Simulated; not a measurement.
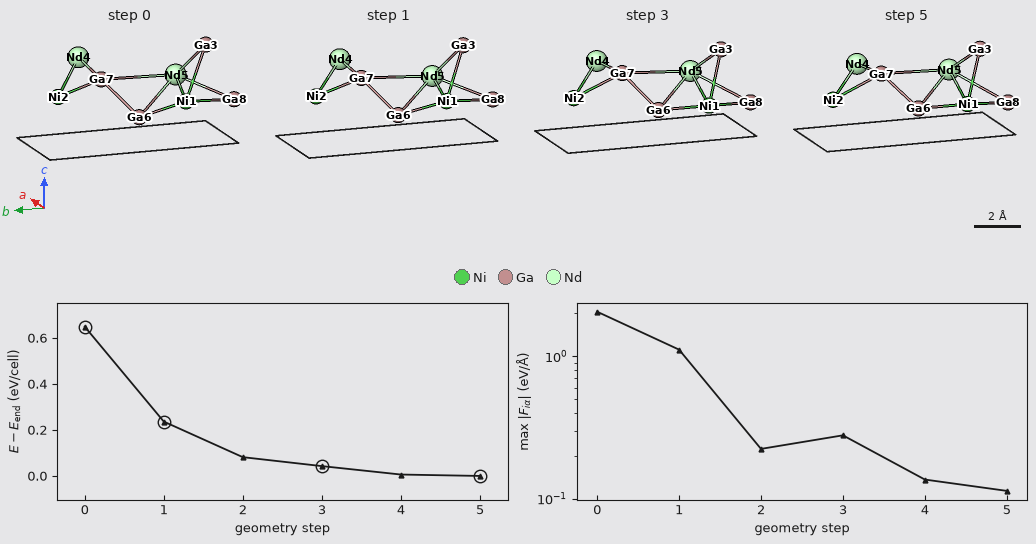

Frames of a relaxation of a slab of composition NdGa2Ni, marked on the history of the run. The picture is a ball-and-stick view of the cell of the calculation, outlined in the plane, without the vacuum, seen from a free direction.

These are results of DFT, PAW plane waves, r2SCAN+U, not measurements.

Input file:
```yaml
crystal:
  lattice:
    - [4.125385, 0.0, 0.0]
    - [0.223692, -8.818845, 0.0]
    - [0.0, 0.0, 12.099451]
  atoms:
    - { symbol: Ni, position: [0.50707, 0.189593, 0.064594], spin: 2.0 }
    - { symbol: Ni, position: [0.503956, 0.868138, 0.12523], spin: -2.0 }
    - { symbol: Ga, position: [0.532785, 0.081396, 0.269718] }
    - { symbol: Nd, position: [0.031733, 0.845078, 0.313001], spin: 3.0 }
    - { symbol: Nd, position: [0.046688, 0.326355, 0.213588], spin: -3.0 }
    - { symbol: Ga, position: [0.50991, 0.437334, 0.020459] }
    - { symbol: Ga, position: [0.542285, 0.633329, 0.173185] }
    - { symbol: Ga, position: [0.01545, 0.02147, 0.10343] }
kpoints:
  mp_grid: { grid: [5, 2, 1], shift: [0.5, 0.5, 0.0] }
magnetization:
  spin_polarized: true
scf:
  occupations: { method: methfessel_paxton, width: 0.0371 }
  lower_state_search: "off"
hamiltonian:
  pseudopotentials: { kind: paw }
  xc: r2scan
  hubbard:
    projectors: all-electron-ortho-atomic
    sites:
      - { species: Nd, l: f, u_eff: 4.41 }
      - { species: Ni, l: d, u_eff: 3.7 }
basis:
  ecutwfc: 500
  fft_grid_basis: typed
relax:
  max_steps: 60
output:
  forces: true
  stress: true
  eigenvalues: true
  bader: false
  populations: true
  elf: true
  write_potential: true
  volumetric_format: npy
  dos:
    e_range: [-12, 8]
    de: 0.05
    projected: { site_lists: { Ga: [Ga], Nd: [Nd], Ni: [Ni] } }
    method: { smearing: { sigma: 0.1, scheme: gaussian } }
  write_density: true
checkpoint:
  read: saved_state
```

Run as
```bash
dft run input.yaml --threads 2 --pin off --max-ram 4096MiB --backend cpu --events-out ev --progress --plain --runs-dir out
```

### Describe the path.

The run was cut off at its time limit before the relaxation converged, so the last structure is only a point on the way. The atom that moves furthest relative to the layer's centre is Ga6 (0.40 Å at 16° to the normal (+c side)). Largest moves by element: Ga 0.40 Å, Nd 0.35 Å, Ni 0.27 Å. The cell stays as it was. Among the contacts that change: Ni1–Nd5 2.863 → 3.403 Å, Ni1–Nd5 (another image) 3.130 → 3.487 Å, Ni2–Ga7 2.153 → 2.482 Å, Nd5–Ga7 3.408 → 3.098 Å. Among the angles between lasting bonds that change: Ga3–Ni1–Ga6 124.7° → 103.6°, Ni1–Ga6–Nd5 60.7° → 76.6°, Ni1–Ga6–Ga7 119.4° → 134.8°. Over 5 geometry steps the energy falls by 0.649 eV per cell of the calculation. Largest force component: 2.1 eV/Å at the start, 0.11 eV/Å at the end. From step 0 to 1: Nd5 moves most (0.20 Å), energy −0.413 eV per cell of the calculation. From step 1 to 3: Ni1 moves most (0.26 Å), energy −0.194 eV per cell of the calculation. From step 3 to 5: Nd4 moves most (0.14 Å), energy −42.8 meV per cell of the calculation.

```tsv
step	E − E(0), meV/atom	largest force component, eV/Å
0	0.00	2.0576
1	-51.58	1.1141
2	-70.93	0.2237
3	-75.80	0.2786
4	-80.38	0.1363
5	-81.14	0.1135
```

Limits of the set-up: the k-point mesh is coarse for a cell with partly filled bands.

The run behind this (8 atoms in its input) was stopped at its time limit after 59 min of wall time on 2 threads of Intel Xeon Platinum 8259CL (Skylake/Cascade Lake). The host was shared, and the program was a development build.
